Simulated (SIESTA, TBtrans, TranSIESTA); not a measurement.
# Transport through Sn chain with one Pt atom in line (relaxed at zero bias, lead layers held), part 2 of 5

How does Sn chain with one Pt atom in line (relaxed at zero bias, lead layers held) carry current as the voltage rises? The current runs along the third cell vector; the first and last atoms are layers of the leads.

SIESTA 5.4.2, TranSIESTA 5.4.2 and TBtrans 5.4.2; PBE, numerical atomic orbitals (DZP), PseudoDojo norm-conserving files converted to PSML; Green functions with half-infinite leads (the session's first sound run).

So far. Step 2 (Relaxation with the leads held): The path lists 3 of the run's 4 geometries; the energy of the last one is missing from the table. From the first geometry to the last the energy changes by -0.0302 eV. Step 3 (Bulk run of the lead): SIESTA lists orbital radii in bohr. The longest on the lead's atoms, 7.45 bohr, is 3.94 Å, so two such orbitals overlap up to 7.88 Å; the nearest atoms of layers two apart are 11.00 Å apart.

## Step 4: Self-consistent junction, 0 V, case first run

This step: PBE, numerical atomic orbitals (DZP), PseudoDojo norm-conserving files converted to PSML; open system by non-equilibrium Green functions (TranSIESTA 5.4.2).

System of this step: Sn chain with one Pt atom in line as built, then relaxed. The cell holds 11 atoms: 10 Sn and 1 Pt. Its edges and angles: a = 9.000 Å, b = 9.000 Å, c = 29.842 Å, α = 90.0°, β = 90.0°, γ = 90.0°. Regions: left electrode layer, 3 atoms (3 Sn); scattering region, 5 atoms (4 Sn and 1 Pt); right electrode layer, 3 atoms (3 Sn). Vacuum lies along a and b. The structure's axis is c.

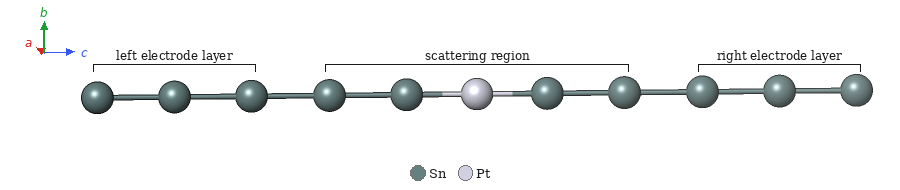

The cell of this step (tin teal, platinum light grey).

The scattering region is made self-consistent with the leads attached; the density comes from a contour in the complex plane, and the charge is free to flow in or out.

File DEV.fdf:

```
SystemLabel DEV
NumberOfAtoms 11
NumberOfSpecies 2
%block ChemicalSpeciesLabel
  1 50 Sn
  2 78 Pt
%endblock ChemicalSpeciesLabel
LatticeConstant 1.0 Ang
%block LatticeVectors
  9.000000 0.000000 0.000000
  0.000000 9.000000 0.000000
  0.000000 0.000000 29.842400
%endblock LatticeVectors
AtomicCoordinatesFormat Ang
%block AtomicCoordinatesAndAtomicSpecies
  4.500000 4.500000 1.375000 1
  4.500000 4.500000 4.125000 1
  4.500000 4.500000 6.875000 1
  4.500000 4.500000 9.658885 1
  4.500000 4.500000 12.412660 1
  4.500000 4.500000 14.921199 2
  4.500000 4.500000 17.429739 1
  4.500000 4.500000 20.183516 1
  4.500000 4.500000 22.967400 1
  4.500000 4.500000 25.717400 1
  4.500000 4.500000 28.467400 1
%endblock AtomicCoordinatesAndAtomicSpecies
XC.Functional GGA
XC.Authors PBE
PAO.BasisSize DZP
PAO.EnergyShift 0.01 Ry
PAO.SplitNorm 0.15
Mesh.Cutoff 300 Ry
ElectronicTemperature 300 K
Spin non-polarized
MaxSCFIterations 200
SCF.MustConverge true
SCF.DM.Tolerance 0.002
SCF.H.Tolerance 0.03 eV
TS.SCF.DM.Tolerance 0.0001
TS.SCF.H.Tolerance 2.205e-04 Ry
SCF.Mixer.Method Pulay
SCF.Mixer.Weight 0.1
SCF.Mixer.History 10
WriteMullikenPop 1
%block kgrid.MonkhorstPack
  1 0 0 0.0
  0 1 0 0.0
  0 0 6 0.0
%endblock kgrid.MonkhorstPack
%block TS.Elecs
  Left
  Right
%endblock TS.Elecs
%block TS.Elec.Left
  HS ELEC.TSHS
  DM-init bulk
  chemical-potential Left
  semi-inf-direction -A3
  electrode-position 1
  bulk true
  Eta 0.0001 eV
  Out-of-core true
  tbt.Out-of-core false
%endblock TS.Elec.Left
%block TS.Elec.Right
  HS ELEC.TSHS
  DM-init bulk
  chemical-potential Right
  semi-inf-direction +A3
  electrode-position end -1
  bulk true
  Eta 0.0001 eV
  Out-of-core true
  tbt.Out-of-core false
%endblock TS.Elec.Right
%block TS.ChemPots
  Left
  Right
%endblock TS.ChemPots
%block TS.ChemPot.Left
  mu V/2
  contour.eq
    begin
      C-Left
      T-Left
    end
%endblock TS.ChemPot.Left
%block TS.Contour.C-Left
  part circle
  from -120.0 eV + V/2 to -10 kT + V/2
  points 40
  method g-legendre
%endblock TS.Contour.C-Left
%block TS.Contour.T-Left
  part tail
  from prev to inf
  points 10
  method g-fermi
%endblock TS.Contour.T-Left
%block TS.ChemPot.Right
  mu -V/2
  contour.eq
    begin
      C-Right
      T-Right
    end
%endblock TS.ChemPot.Right
%block TS.Contour.C-Right
  part circle
  from -120.0 eV - V/2 to -10 kT - V/2
  points 40
  method g-legendre
%endblock TS.Contour.C-Right
%block TS.Contour.T-Right
  part tail
  from prev to inf
  points 10
  method g-fermi
%endblock TS.Contour.T-Right
TS.Elecs.Neglect.Principal true
TS.Contours.Eq.Pole 2.5 eV
%block TS.Contours.nEq
  neq
%endblock TS.Contours.nEq
%block TS.Contour.nEq.neq
  part line
  from -|V|/2 - 5 kT to |V|/2 + 5 kT
  delta 0.02 eV
  method mid-rule
%endblock TS.Contour.nEq.neq
SaveElectrostaticPotential true
DM.UseSaveDM true
SolutionMethod transiesta
TS.Voltage 0 eV
TS.SCF.dQ.Converge false
TS.Contours.nEq.Eta 0.005 eV
```

Command:

```sh
$ OMP_NUM_THREADS=1 mpirun -n 4 siesta DEV.fdf > main.scf0.out
```

Log:

```text
[set-up: chosen lines alone; mixer, timer, moment and ruler lines and repeats of a warning are left out throughout]
                           *  WELCOME TO SIESTA  *
reinit: Reading from file DEV.fdf
reinit: System Label: DEV
Semicore shell(s) with 10 electrons included in the valence for Sn
Semicore shell(s) with  8 electrons included in the valence for Pt
# WARNING: This information might be incomplete!
siesta: System type = chain
initatomlists: Number of atoms, orbitals, and projectors:     11   199   212
redata: Spin configuration                          = none
redata: Mesh Cutoff                                 =   300.0000 Ry
redata: Max. number of SCF Iter                     =      200
Total number of electrons:   158.000000
siesta: k-grid: Number of k-points = 4
ts: Voltage                                         =    0.0000 Volts
ts: Electronic temperature                          =  300.000000 K
ts: Solution method                                 =    BTD
ts:           >> Electrodes <<
ts: >> Left
ts:   Semi-infinite direction for electrode         = negative wrt. E3
ts:   Chemical shift                                =    0.000000 eV
ts:   Electronic temperature                        =  300.000000 K
ts:   Bulk H, S in electrode region                 =    T
ts: >> Right
ts:   Semi-infinite direction for electrode         = positive wrt. E3
ts:   Chemical shift                                =    0.000000 eV
ts:   Electronic temperature                        =  300.000000 K
ts:   Bulk H, S in electrode region                 =    T
ts:            >> Residual contour <<
ts:    Number of poles                              =   16
ts:          >> Equilibrium contour <<
 Left principal cell is perfect!
 Right principal cell is perfect!
Attempting to read DM, EDM from TSDE file... Failed...
Attempting to read DM from file... Failed...
transiesta: Initialization run using siesta
InitMesh: MESH = 96 x 96 x 320 = 2949120
InitMesh: Mesh cutoff (required, used) =   300.000   314.456 Ry
[...]
iscf     Eharris(eV)        E_KS(eV)     FreeEng(eV)     dDmax    Ef(eV) dHmax(eV)
   scf:    1   -24424.576119   -24784.751128   -24784.764819  1.799946 -3.100624105.435434
   scf:    2   -23787.952806   -24670.660490   -24670.730850  1.899804 -4.754096109.186328
   scf:    3   -25013.534104   -24950.760318   -24950.791369  0.716686 -3.658233 24.426408
   scf:    4   -24971.759580   -24963.718131   -24963.748775  0.191843 -3.752113 13.782124
   scf:    5   -24968.029395   -24966.067966   -24966.100257  0.062051 -3.808177  9.677133
   scf:    6   -24968.082521   -24968.241464   -24968.272364  0.141040 -3.908179  3.404215
   scf:    7   -24501.928963   -24810.240803   -24810.260285  2.197963 -3.652581 94.257324
   scf:    8   -24955.560942   -24968.162786   -24968.192061  2.013668 -4.146835  5.044092
   scf:    9   -24968.022192   -24968.098043   -24968.126568  0.011766 -4.159650  5.561387
   scf:   10   -24968.573404   -24968.363271   -24968.391209  0.034683 -4.156228  3.573412
   scf:   11   -24968.093836   -24968.241247   -24968.270163  0.015179 -4.150477  4.509959
   scf:   12   -24968.241047   -24968.241378   -24968.270138  0.001986 -4.152823  4.534984
   scf:   13   -24968.276527   -24968.259200   -24968.287797  0.002126 -4.154035  4.421396
   scf:   14   -24968.375212   -24968.319013   -24968.347268  0.007767 -4.153985  3.960804
   scf:   15   -24968.463338   -24968.394291   -24968.422555  0.009247 -4.147973  3.279427
   scf:   16   -24968.421226   -24968.407894   -24968.436133  0.002006 -4.146297  3.137280
   scf:   17   -24968.479319   -24968.444732   -24968.472908  0.004459 -4.146001  2.733971
   scf:   18   -24968.560915   -24968.559481   -24968.587357  0.033907 -4.133303  0.172589
   scf:   19   -24968.551943   -24968.557625   -24968.585736  0.006450 -4.131800  0.358207
   scf:   20   -24968.558379   -24968.559707   -24968.587629  0.005913 -4.131899  0.124432
   scf:   21   -24968.560085   -24968.559954   -24968.587877  0.001150 -4.133058  0.036252
   scf:   22   -24968.559955   -24968.559967   -24968.587907  0.000668 -4.133352  0.002439
SCF Convergence by DM+H criterion
max |DM_out - DM_in|         :     0.0006680363
max |H_out - H_in|      (eV) :     0.0024391535
SCF cycle converged after 22 iterations
[...]
*  WELCOME TO TRANSIESTA  *
[...]
transiesta: Initializing bulk DM in electrodes.
[...]
transiesta: Charge distribution, target =    158.00000
Total charge                  [Q]  :    157.97886
Device                        [D]  :     72.99243
Left                          [E1] :    40.95418
Left                 / device [C1] :     1.01612
Right                         [E2] :    40.95418
Right                / device [C2] :     1.01612
Other                         [O]  :      1.04582
Excess charge                [dQ]  : -2.11446E-02
ts-q:         D        E1        C1        E2        C2         dQ
ts-q:    72.646    40.954     0.934    40.954     0.934 -0.531E+00
[...]
iscf     Eharris(eV)        E_KS(eV)     FreeEng(eV)     dDmax    Ef(eV) dHmax(eV)
ts-scf:    1   -28981.794961   -28987.140353   -28987.140353  0.107622 -4.133352  2.124318
ts-q:    73.713    40.954     1.121    40.954     1.121  0.909E+00
ts-scf:    2   -29001.286498   -28996.218657   -28996.218657  0.219283 -4.133352  4.160199
ts-q:    72.927    40.954     1.062    40.954     1.062  0.527E-02
ts-scf:    3   -28986.729580   -28991.884619   -28991.884619  0.080180 -4.133352  0.425914
ts-q:    72.940    40.954     1.052    40.954     1.052 -0.274E-02
ts-scf:    4   -28991.512334   -28991.702578   -28991.702578  0.009398 -4.133352  0.116525
ts-q:    72.920    40.954     1.052    40.954     1.053 -0.201E-01
ts-scf:    5   -28991.698477   -28991.702009   -28991.702009  0.007985 -4.133352  0.094219
ts-q:    72.927    40.954     1.055    40.954     1.054 -0.950E-02
ts-scf:    6   -28991.880066   -28991.790967   -28991.790967  0.003277 -4.133352  0.061823
ts-q:    72.940    40.954     1.058    40.954     1.058  0.926E-02
ts-scf:    7   -28992.112257   -28991.951735   -28991.951735  0.004172 -4.133352  0.074426
ts-q:    72.903    40.954     1.046    40.954     1.046 -0.502E-01
ts-scf:    8   -28991.081264   -28991.520777   -28991.520777  0.013938 -4.133352  0.163501
ts-q:    73.018    40.954     1.070    40.954     1.070  0.112E+00
ts-scf:    9   -28993.728991   -28992.647977   -28992.647977  0.027626 -4.133352  0.498551
ts-q:    72.925    40.954     1.054    40.954     1.054 -0.134E-01
ts-scf:   10   -28990.975933   -28991.821970   -28991.821970  0.018562 -4.133352  0.039905
ts-q:    72.917    40.954     1.051    40.954     1.051 -0.268E-01
ts-scf:   11   -28991.583536   -28991.703308   -28991.703308  0.003601 -4.133352  0.070192
ts-q:    72.936    40.954     1.054    40.954     1.054 -0.243E-02
ts-scf:   12   -28992.025804   -28991.864489   -28991.864489  0.003518 -4.133352  0.031623
ts-q:    72.930    40.954     1.053    40.954     1.053 -0.103E-01
ts-scf:   13   -28991.756834   -28991.810839   -28991.810839  0.001238 -4.133352  0.001467
ts-q:    72.930    40.954     1.053    40.954     1.053 -0.984E-02
ts-scf:   14   -28991.817809   -28991.814316   -28991.814316  0.000097 -4.133352  0.000403
SCF Convergence by DM+H criterion
max |DM_out - DM_in|         :     0.0000971959
max |H_out - H_in|      (eV) :     0.0004032200
     Q(TS) - Q(dev)          :    -0.0098442034
SCF cycle converged after 14 iterations
[...]
siesta: E_KS(eV) =           -24968.1956
[...]
Max    0.147661    constrained
[...]
Max    0.147661    constrained
[...]
transiesta: Charge distribution, target =    158.00000
Total charge                  [Q]  :    157.99016
Device                        [D]  :     72.93027
Left                          [E1] :    40.95418
Left                 / device [C1] :     1.05285
Right                         [E2] :    40.95418
Right                / device [C2] :     1.05285
Other                         [O]  :      1.04582
Excess charge                [dQ]  : -9.84420E-03
[...]
siesta: Final energy (eV):
siesta:  Band Struct. =   -3421.516546
siesta:       Kinetic =   13809.024288
siesta:       Hartree =   16432.389223
siesta:         Edftu =       0.000000
siesta:       Eso     =       0.000000
siesta:    Ext. field =       0.000000
siesta:         Exch. =   -6260.008236
siesta:         Corr. =    -372.279705
siesta:     Bulk bias =       0.000000
siesta:   Exch.-corr. =   -6632.287941
siesta:  Ion-electron =  -46228.351805
siesta:       Ion-ion =   -2348.969402
siesta:       Ekinion =       0.000000
siesta: D3 dispersion =       0.000000
siesta:         Total =  -24968.195637
ts:         E-dN  =       0.000000
ts:     Band Stru =   -1730.985490
ts:       Kinetic =    6141.658665
ts:      Ion-elec =  -42584.604861
ts:         Total =  -28991.814316
siesta:         Fermi =      -4.133352
siesta: Atomic forces (eV/Ang):
siesta:      1    0.000000   -0.000000    0.005945
siesta:      2   -0.000000    0.000000    0.090200
siesta:      3    0.000000   -0.000000   -0.055179
siesta:      4   -0.000000   -0.000000    0.147649
siesta:      5   -0.000000    0.000000    0.033583
siesta:      6    0.000000    0.000000    0.000011
siesta:      7   -0.000000   -0.000000   -0.033586
siesta:      8   -0.000000    0.000000   -0.147661
siesta:      9    0.000000    0.000000    0.055176
siesta:     10   -0.000000    0.000000   -0.090194
siesta:     11   -0.000000    0.000000   -0.005942
siesta: ----------------------------------------
siesta:    Tot    0.000000    0.000000    0.000001
[...]
WARNING: BASIS_ENTHALPY and BASIS_HARRIS_ENTHALPY files are deprecated. They will be removed in future releases.
[...]
Mulliken Atomic Populations:
Atom #   charge [q] valence [e]  Species
     1    -0.000000   14.000000  Sn
     2    -0.000438   14.000438  Sn
     3    -0.003081   14.003081  Sn
     4    -0.018115   14.018115  Sn
     5     0.166265   13.833735  Sn
     6    -0.279420   18.279420  Pt
     7     0.166266   13.833734  Sn
     8    -0.018115   14.018115  Sn
     9    -0.003081   14.003081  Sn
    10    -0.000438   14.000438  Sn
    11     0.000000   14.000000  Sn
--------------------
 Total     0.009844
[...]
dhscf: Vacuum level (max, mean) =    0.296111    0.042418 eV
[...]
Job completed
Job completed
```

The job ended after 29 s (4 MPI ranks of Arm Neoverse V2, shared host; peak memory 1.2 GiB).

Numbers from this step:

```yaml
orbitals: 199
excess_charge_of_the_open_region: -0.00984 e
```

The open region is not held to a fixed charge; it ends 0.0098 electron under neutrality, which is small.

## Step 5: T(E) at 0 V, case first run

This step: PBE, numerical atomic orbitals (DZP), PseudoDojo norm-conserving files converted to PSML; open system by non-equilibrium Green functions (TBtrans 5.4.2).

With the Hamiltonian fixed, the transmission follows on an energy grid along the real axis; no further self-consistency is needed.

File TBT.fdf:

```
TS.Voltage 0 eV
%block TBT.k
  1 0 0 0.0
  0 1 0 0.0
  0 0 1 0.0
%endblock TBT.k
%block TBT.Contour.line
  from -2.0125 eV to 2.0125 eV
  delta 0.025 eV
  method mid-rule
%endblock TBT.Contour.line
TBT.T.Bulk true
TBT.DOS.Gf true
TBT.T.Eig 3
TBT.Elecs.Eta 0.0001 eV
TBT.DOS.A true
TBT.Current.Orb true
%include DEV.fdf
```

Command:

```sh
$ OMP_NUM_THREADS=1 mpirun -n 4 tbtrans TBT.fdf > main.tbt0.out
```

Log:

```text
[set-up: chosen lines alone; mixer, timer, moment and ruler lines and repeats of a warning are left out throughout]
                           *  WELCOME TO TBtrans  *
reinit: Reading from file TBT.fdf
reinit: System Label: DEV
tbt: Number of transport k-points = 1
tbt: Electronic temperature (reference)             =  300.0000 K
tbt: No applied bias
tbt:           >> Electrodes <<
tbt: >> Left
tbt:   Chemical shift                               =    0.000000 eV
tbt:   Electronic temperature                       =  300.000000 K
tbt:   Electrode self-energy imaginary Eta          =  0.1000E-03 eV
tbt: >> Right
tbt:   Chemical shift                               =    0.000000 eV
tbt:   Electronic temperature                       =  300.000000 K
tbt:   Electrode self-energy imaginary Eta          =  0.1000E-03 eV
ts:              >> TBtrans contour <<
 Left principal cell is perfect!
 Right principal cell is perfect!
Region (5): [A]-device
  [ 4 -- 8 ]
  [ 1 -- 3 ]
  [ 4 -- 5 ]
  [ 9 -- 11 ]
  [ 7 -- 8 ]
Region (3): [TRI] device region
tbt: [memory] sum of electrode and sparse: 859.832 kB
tbt: Estimated file size of DEV.TBT.nc: 4.458 MB
[...]
Currents (ensure entire Fermi function window):
Left -> Right, V [V] / I [A]:  0.00000     V /  0.00000     A
Left -> Right, V [V] / P [W]:  0.00000     V /  0.00000     W
```

Elapsed: 1.4 s, on 4 MPI ranks; peak memory 0.18 GiB.

This step gave:

| Quantity | Value |
| --- | --- |
| transmission at the Fermi level | 2.154 |
| open channels of the lead | 2.999 |
| conductance | 2.150 G₀ |
| thermopower | -1.508 μV/K |

One spin. The transmission by energy, zero at the Fermi level:

```csv
energy (eV),transmission
-2.0000,0.987
-1.7500,0.987
-1.5000,0.993
-1.2500,1.000
-1.0000,0.940
-0.7500,0.195
-0.5000,1.13
-0.2500,1.90
0.0000,2.15
0.2500,2.18
0.5000,2.14
0.7500,2.09
1.0000,2.07
1.2500,2.08
1.5000,2.12
1.7500,2.17
2.0000,2.20
```

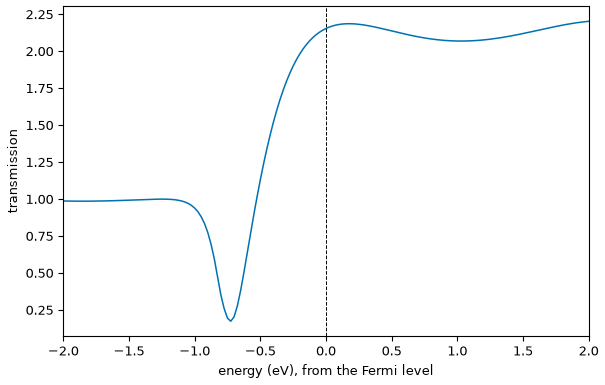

Transmission against energy.

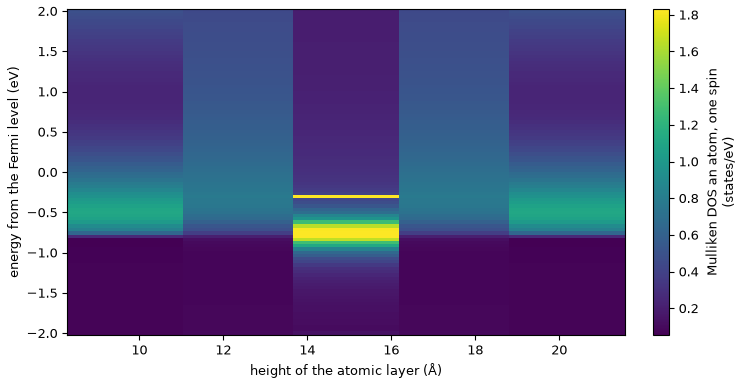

Mulliken DOS an atom, one spin over height of the atomic layer and energy from the Fermi level.

One spin. Table of open channels of the lead by energy, zero at the Fermi level:

```csv
energy (eV),open channels of the lead
-2.0000,1.000
-1.7500,1.000
-1.5000,1.000
-1.2500,1.000
-1.0000,1.000
-0.7500,3.00
-0.5000,3.00
-0.2500,3.00
0.0000,3.00
0.2500,3.00
0.5000,3.00
0.7500,3.00
1.0000,3.00
1.2500,3.00
1.5000,3.00
1.7500,3.00
2.0000,3.00
```

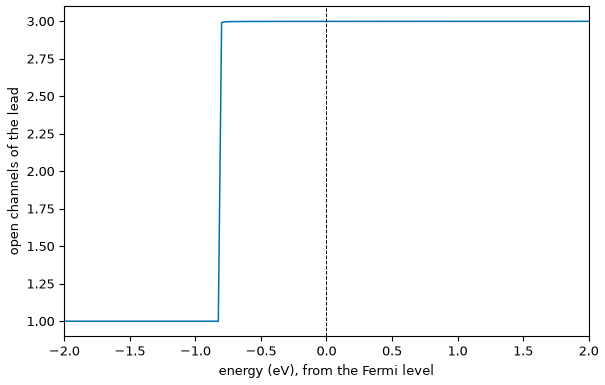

Open channels of the lead, plotted against energy.

One spin; device region. Density of states, device against energy, zero at the Fermi level; read off at these points:

```csv
energy (eV),"density of states, device (states/eV)"
-2.000,0.460
-1.750,0.425
-1.500,0.455
-1.250,0.547
-1.000,0.935
-0.750,4.02
-0.650,4.52
-0.500,4.35
-0.300,5.33
-0.250,3.69
0.000,2.97
0.250,2.44
0.500,2.07
0.750,1.83
1.000,1.73
1.250,1.73
1.500,1.81
1.750,1.93
2.000,2.07
```

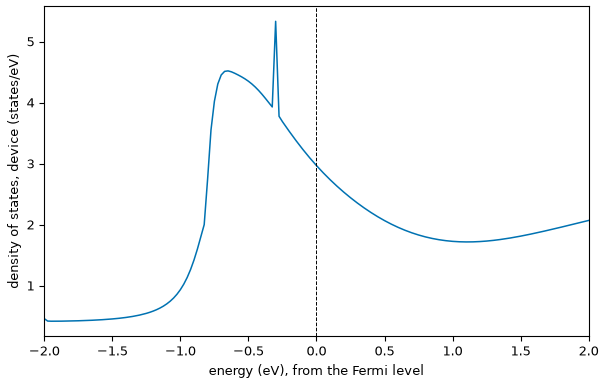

Density of states, device against energy.

Table of eigenchannel transmission by energy, zero at the Fermi level:

```csv
energy (eV),channel 1,channel 2,channel 3
-2.000,0.987,3.3e-10,3.3e-10
-1.800,0.986,5.1e-12,5.1e-12
-1.600,0.990,3.9e-12,3.9e-12
-1.400,0.996,5.0e-12,5.0e-12
-1.200,0.999,1.2e-11,1.2e-11
-1.000,0.940,1.0e-10,1.0e-10
-0.800,0.341,0.00486,0.00486
-0.600,0.233,0.233,0.167
-0.400,0.508,0.508,0.505
-0.200,0.674,0.674,0.633
0.000,0.733,0.733,0.687
0.200,0.737,0.737,0.713
0.400,0.725,0.717,0.717
0.600,0.729,0.694,0.694
0.800,0.730,0.677,0.677
1.000,0.728,0.671,0.671
1.200,0.725,0.676,0.676
1.400,0.722,0.690,0.690
1.600,0.720,0.710,0.710
1.800,0.729,0.729,0.718
2.000,0.743,0.743,0.717
```

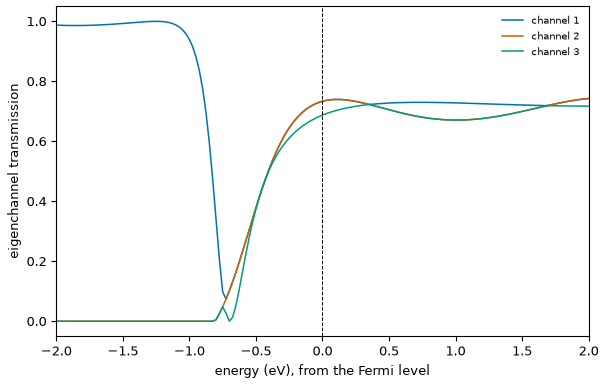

Eigenchannel transmission, plotted against energy.

The conductance is 2.15 G0. The largest eigenchannels at the Fermi level pass 0.73, 0.73 and 0.69. By hand: With G0 = 2e²/h = 77.48 µS, G = 2.15 × 77.48 µS = 167 µS, a resistance of 6.00 kΩ. Mott's formula S = −(π²k²T/3e) d ln T/dE has the factor 7.33 µV/K × eV at 300 K; T(−0.05 eV) = 2.129 and T(+0.05 eV) = 2.171 give a slope of 0.198 per eV and S ≈ -1.45 µV/K, against -1.51 from the full integral. The shot noise follows from the channels: F = ΣT(1 − T)/ΣT = 0.606 / 2.15 = 0.28.

[end of part 2 of 5]

[Logs are printed without paths, hosts, clocks, repeated set-up lines and the standing remarks that a program may print on its own settings, such as how far it seeks lower states.]

[Hosts, paths, dates, database ids (printed as entryN), source tags and the programs' standing remarks are cut or masked in the printed files.]

[The hand estimate by Mott's formula is printed only where it lies within 25 % of the full integral.]
